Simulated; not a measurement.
The calculation's input:

```
crystal:
  periodic: [false, false, false]
  atoms:
    - { symbol: Al, position_ang: [-0.052066, -0.47072, -0.302961] }
    - { symbol: F, position_ang: [-0.168556, -0.560207, 1.377622] }
    - { symbol: O, position_ang: [1.44548, -0.607167, -1.10479] }
    - { symbol: H, position_ang: [2.29653, -0.679956, -0.640807] }
    - { symbol: Cl, position_ang: [-1.822824, -0.425977, -1.431844] }
    - { symbol: P, position_ang: [-0.489597, 2.683137, 1.092953] }
    - { symbol: H, position_ang: [-1.775105, 3.121128, 1.567027] }
    - { symbol: H, position_ang: [0.261044, 3.461135, 2.041501] }
    - { symbol: H, position_ang: [-0.480407, 1.487025, 1.874999] }
basis:
  gaussian: { orbitals: def2-SVP }
hamiltonian:
  xc: blyp
relax:
  f_tol: 0.03
  max_steps: 50
output:
  orbitals: {}
```

Run with:

```sh
dft run input.yaml --threads 2 --pin off --max-ram 3072MiB --backend cpu --events-out ev --progress --plain --runs-dir out
```

The fields are those of the run's last geometry, not of the input's.

Theory: RKS BLYP/def2-SVP.

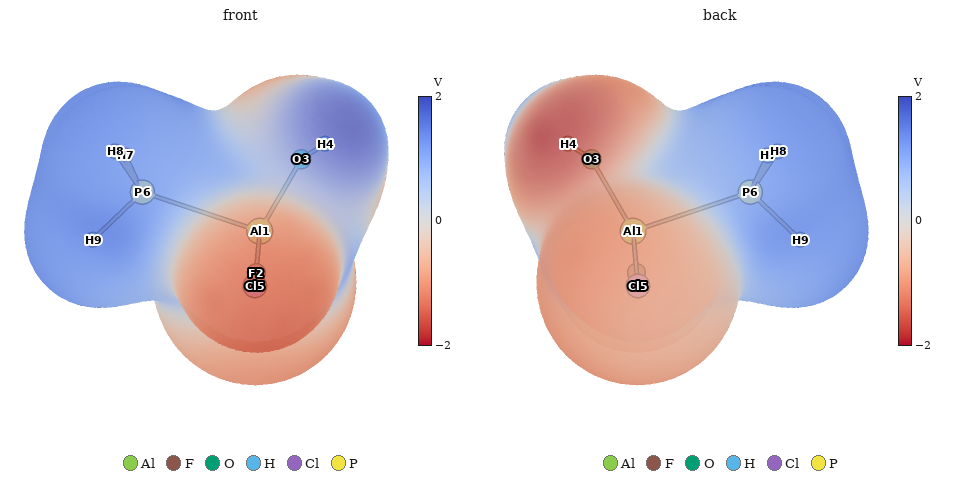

AlClFH4OP. The molecular electrostatic potential painted on the density surface at 0.001 e/bohr³, seen from the front and from behind; red is negative and blue positive.

**Describe the electrostatic potential map.**

The most negative region (about −1.5 V) lies over O3, the most positive (about +1.5 V) over H4. O3 is a likely acceptor of a hydrogen bond.

Cost: a run of the BLYP/def2-SVP relaxation behind this (9 atoms in its input) needed 52 s on 2 threads of Arm Neoverse V2, with a peak memory of 0.18 GiB. The host was shared with other jobs. The program was a development build.
